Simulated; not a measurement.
**C₂H₆AlN (SMILES C[CH]1[NH][AlH]1): density, localisation and related maps**

```xyz
10

C    -1.0491    0.5948   -0.2821
C    -0.1775   -0.5410   -0.0103
N     0.5207   -0.3632    1.2427
Al    1.7682   -0.2445   -0.3143
H    -1.3412    0.6533   -1.3937
H    -2.0380    0.5313    0.2814
H    -0.6065    1.6116   -0.0065
H    -0.5723   -1.5363   -0.1378
H     0.7464   -1.2897    1.7108
H     2.8325    0.5325   -1.0873
```

The fields and orbitals are those of the mean-field reference, not of the correlated method.

All numbers below come from SCF B2GP-PLYP, Gaussian basis.

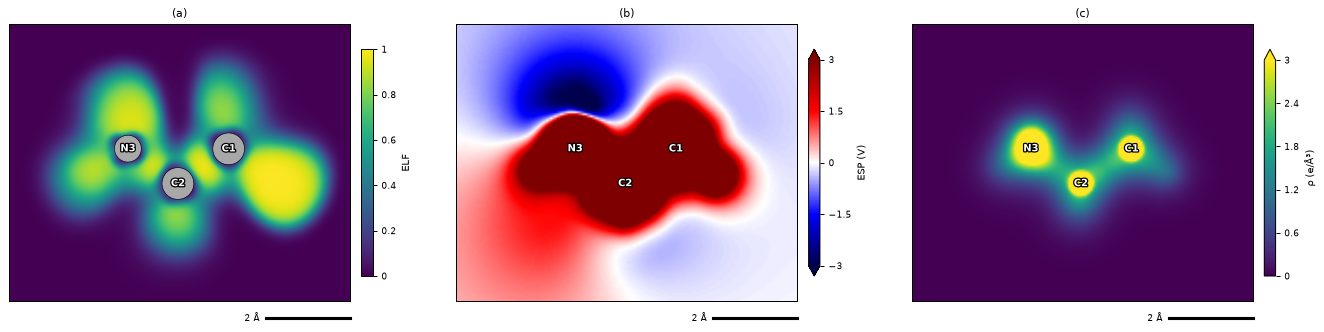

Figure 1. (a) ELF; (b) molecular electrostatic potential; (c) total electron density on the plane of atoms C1, C2 and N3. Grey discs cover the atomic cores in the ELF map.

What does the map show?

Answer.
- The plane passes through C and N nuclei.
- C–N (1.45 Å): ρ is about 2 e/Å³ halfway; the ELF peaks at about 0.90 between the atoms, as expected for a shared electron pair.
- C–C (1.46 Å): ρ is about 2 e/Å³ halfway; the ELF peaks at about 0.95 between the atoms (localised, covalent bonding).
- The ELF also peaks beside N3, away from the bonds: lone-pair regions.
- In this plane, outside the dense part of the molecule, the potential is most negative (−3.5 V) near N3.

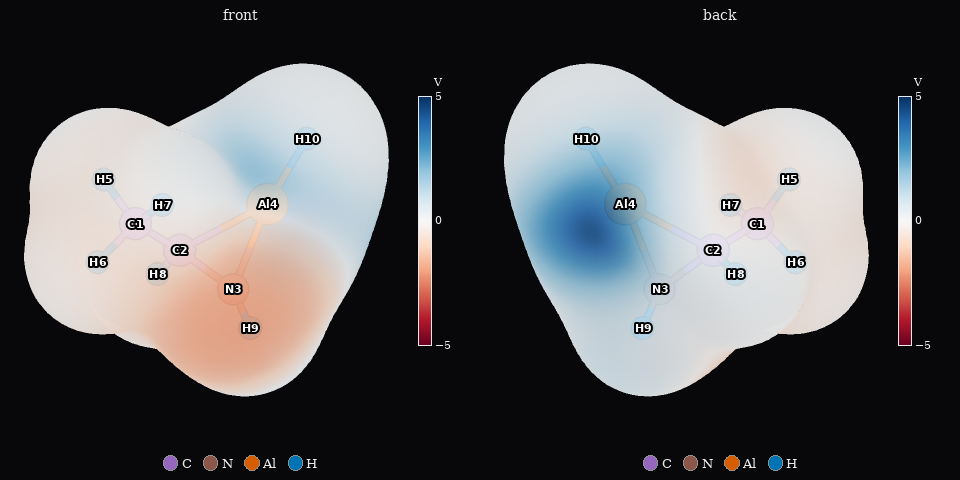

Figure 2. The molecular electrostatic potential painted on the density surface at 0.001 e/bohr³, seen from the front and from behind; red is negative and blue positive.

Which sites attract a positive test charge, and which a negative one?

Answer. A positive charge is drawn to the negative regions and a negative charge to the positive ones. The most negative region (about −2.0 V) lies over N3, the most positive (about +4.1 V) over Al4. N3 is a likely acceptor of a hydrogen bond.

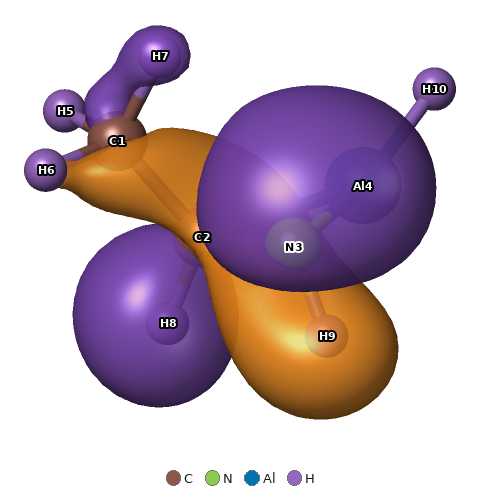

Figure 3. The HOMO−1 at ±0.08 Å⁻³ᐟ² (orange and purple are the two phases), seen at a tilt.

What is the character of this orbital?

Answer. It lies mainly on N3 (about 60 %), C2 (about 15 %), H8 (about 10 %) and H9 (about 5 %). Its energy is −9.43 eV.

Run time: the run behind this (10 atoms in its input) took 12 s of wall time on one thread of Intel Xeon 6975P-C (Granite Rapids). The host was shared, so the time is rough. The program was a development build.
